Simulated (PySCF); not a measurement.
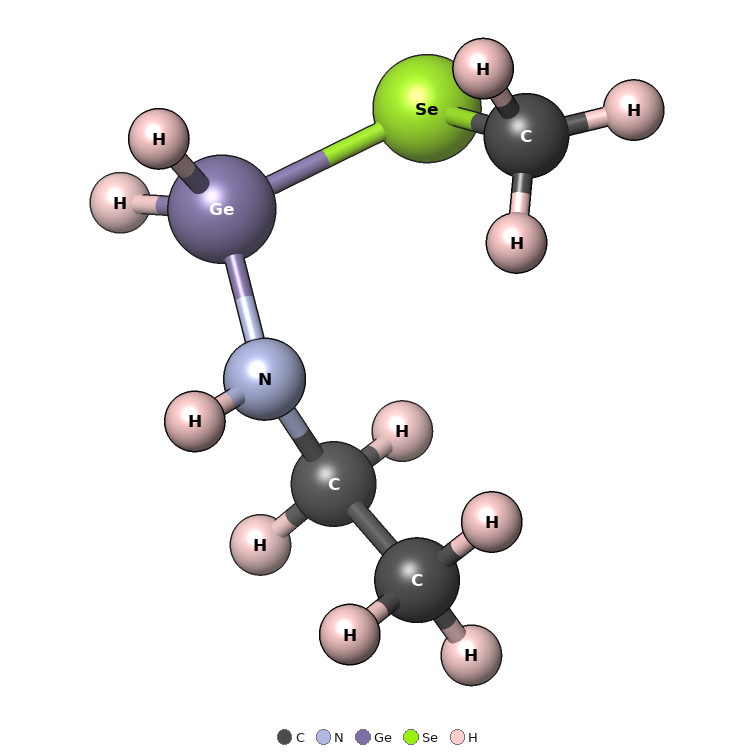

Computed geometry: GFN2-xTB optimisation. No frequency run is at hand to confirm it as a minimum. Method: ωB97X-D/def2-SVPD, gas phase (PySCF 2.14.0). Excitations: vertical, linear response.

Predict the main results.

The species is C₃H₁₁GeNSe (`CC[NH][GeH2][Se]C`).
- dipole moment: 1.82 D
- HOMO energy (Kohn–Sham orbital): −8.25 eV
- LUMO energy (Kohn–Sham orbital): 1.55 eV
- HOMO–LUMO gap: 9.81 eV
- mean static polarisability: 104.5 bohr³
- lowest vertical singlet excitation: 5.05 eV
- its oscillator strength: 0.003
- brightest of the 8 lowest singlets: 6.51 eV
- its oscillator strength: 0.05

The geometry is semi-empirical. Around Ge, Se such bond lengths and angles can be off by a tenth of an ångström or more and by several degrees, and values that hang on the shape move with them.

The TDDFT wB97X-D/def2-SVPD run behind this (17 atoms in its input) took 3.5 min of wall time on one thread of Intel Xeon at 2.5 GHz, with a peak memory of 1.1 GiB. The host was shared with other jobs.
